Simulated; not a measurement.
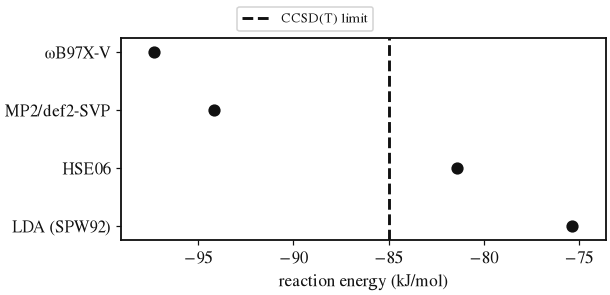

Electronic reaction energy of Si₃NH₇S ([SiH3]N([SiH3])[Si]S) [singlet] + HF (F) → Si₃NH₆F (F[Si]N([SiH3])[SiH3]) [singlet] + H₂S (S) (SMILES in brackets) at several levels (functionals in def2-TZVPP unless a basis is named), isolated molecules at PBE0-D4 triple-zeta geometries, minima by their frequencies, no zero-point or thermal terms. The line is frozen-core CCSD(T) at the basis limit (MP2 extrapolated from triple and quadruple zeta, plus CCSD(T) less MP2 in a smaller set). No dispersion term is added to HSE06. The distance of MP2/def2-SVP to the limit includes basis error.

### What range do the values span, the line included?

From −97.3 kJ/mol (ωB97X-V) to −75.3 kJ/mol (LDA (SPW92)).

### What do zero-point energy and temperature add?

Zero-point change −3.2 kJ/mol; at 298.15 K and 1 bar the CCSD(T) limit plus thermal terms gives an enthalpy of reaction of −89.5 and a free energy of −91.2 kJ/mol (harmonic PBE0-D4 modes, ideal gas).

Known limits of this run: one conformer of each flexible molecule.
